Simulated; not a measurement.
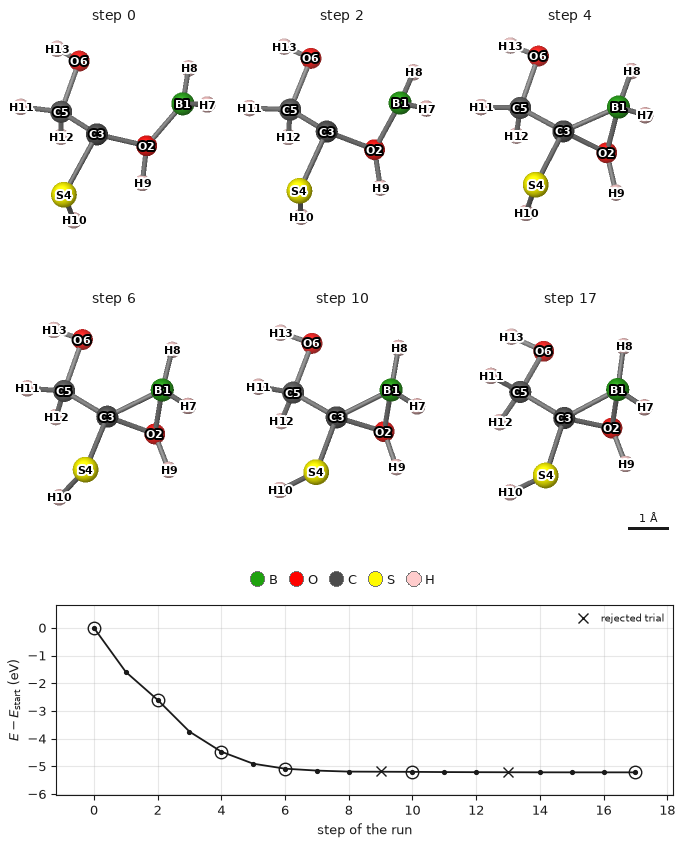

Frames of a relaxation of C$_{2}$H$_{7}$BO$_{2}$S, marked on the history of the run. Style: ball-and-stick. Shown at a tilt.

The run was meant to prepare an end point of a later path (hydrogen shift) calculation, from a guessed geometry; whether the relaxed structure still is that end point isn't judged here.

These are results of UKS CAM-B3LYP-D4/STO-3G, not measurements. Settings: collinear spin; force threshold 0.02 eV/Å; at most 50 steps.

**Describe the path.**

The largest move after the best rigid fit is that of H8, 0.85 Å. By element the largest moves are H 0.85 Å, O 0.75 Å, S 0.66 Å, B 0.61 Å, C 0.42 Å. Some distances before and after: B1–S4 3.905 → 2.919 Å, B1–C3 2.340 → 1.576 Å, B1–O2 1.436 → 1.598 Å, O2–C3 1.403 → 1.557 Å. New bonds form: B1–C3 (2.34 → 1.58 Å). Bond angles that change, for instance: B1–O2–C3 111.0° → 59.9°, B1–O2–H9 146.4° → 106.7°, O2–B1–H8 123.8° → 111.6°. Among other motions, torsion angles change about C3–S4 by about 40°, C3–C5 by about 20°. Over 15 accepted moves (17 points after the start) the energy falls by 5.214 eV. The largest force component goes from 5.4 to 0.0058 eV/Å. The line search rejected the trial steps at points 9, 13 of the run, counted from 0. From step 0 to 2: H9 moves most (0.38 Å), energy −2.599 eV. From step 2 to 4: O2 moves most (0.38 Å), energy −1.869 eV. From step 4 to 6: H9 moves most (0.33 Å), energy −0.613 eV. From step 6 to 10: H10 moves most (0.26 Å), energy −0.115 eV. From step 10 to 17: H12 moves most (0.33 Å), energy −0.018 eV.

```csv
step,"E − E(0), eV","largest force component, eV/Å",note
0,0.0000,5.4476,
1,-1.5894,2.2886,
2,-2.5992,1.9775,
3,-3.7446,1.5426,
4,-4.4683,2.1260,
5,-4.9021,1.3264,
6,-5.0816,0.7727,
7,-5.1510,1.0543,
8,-5.1875,0.2515,
9,-5.1627,0.3846,rejected
10,-5.1964,0.1472,
11,-5.2040,0.1963,
12,-5.2080,0.2263,
13,-5.1946,0.7779,rejected
14,-5.2132,0.0702,
15,-5.2139,0.0195,
16,-5.2142,0.0259,
17,-5.2143,0.0058,
```

Limits of the set-up: STO-3G is a minimal basis, so the numbers are rough.

Timing: the CAM-B3LYP-D4/STO-3G relaxation behind this (13 atoms in its input) took 1.7 min on one thread of Arm Neoverse V2. The command was `dft run input.yaml --threads 1 --pin off --max-ram 2048MiB --backend cpu --events-out ev --progress --plain --runs-dir out`. The host was shared, and the program was a development build.
